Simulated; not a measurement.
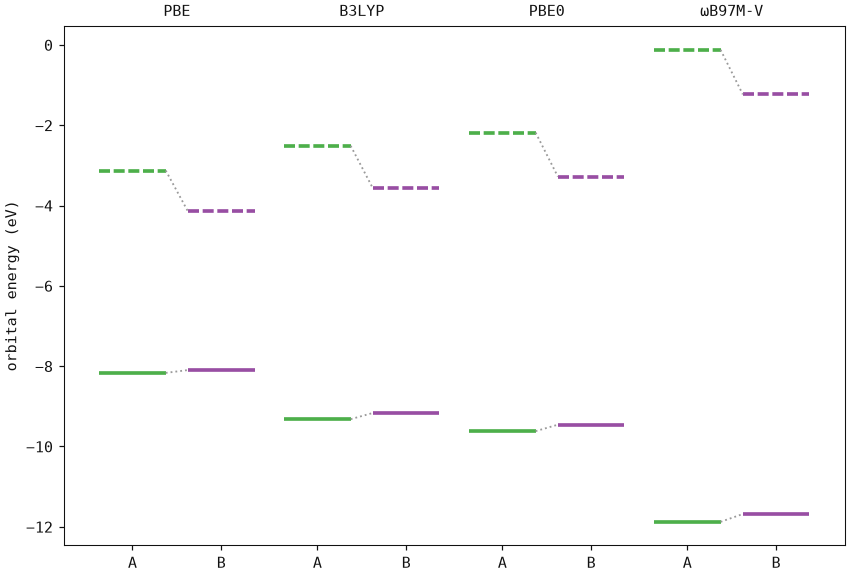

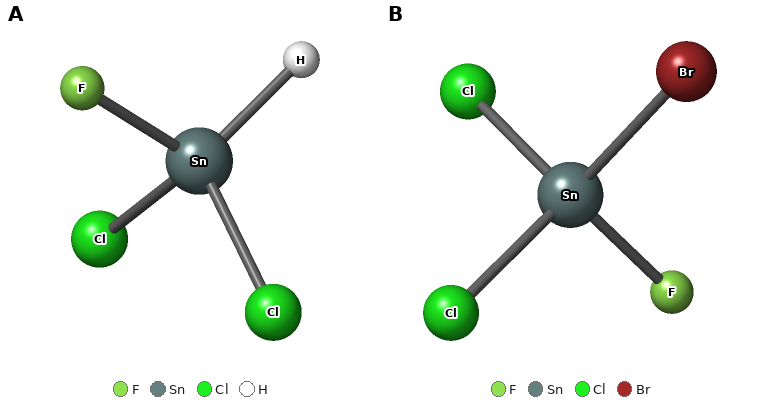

One change: A, SnHCl₂F (SMILES [F][SnH]([Cl])[Cl]), becomes B, SnBrCl₂F (SMILES [F][Sn]([Cl])([Cl])[Br]). H on Sn is replaced by Br. HOMO (solid) and LUMO (dashed) computed in def2-TZVPP at PBE0-D4/def2-TZVP geometries, both minima by their frequencies, gas phase.

Q: What does the change do to HOMO and LUMO?

A: PBE: the HOMO rises by 0.07 eV, the LUMO falls by 1.02 eV, and the separation goes from 5.04 to 3.95 eV. B3LYP: the HOMO rises by 0.15 eV, the LUMO falls by 1.06 eV, and the separation goes from 6.81 to 5.59 eV. PBE0: the HOMO rises by 0.16 eV, the LUMO falls by 1.09 eV, and the separation goes from 7.44 to 6.18 eV. ωB97M-V: the HOMO rises by 0.19 eV, the LUMO falls by 1.11 eV, and the separation goes from 11.76 to 10.45 eV.

Q: Do the functionals agree on the effect?

A: They agree on the direction for both levels; the HOMO shift lies between 0.07 and 0.19 eV and the LUMO shift between −1.11 and −1.02 eV, while the separations themselves differ by up to 6.7 eV between functionals.

Known limits of this run: core potentials past krypton; spin-orbit coupling is left out, and with Sn it can shift these values.
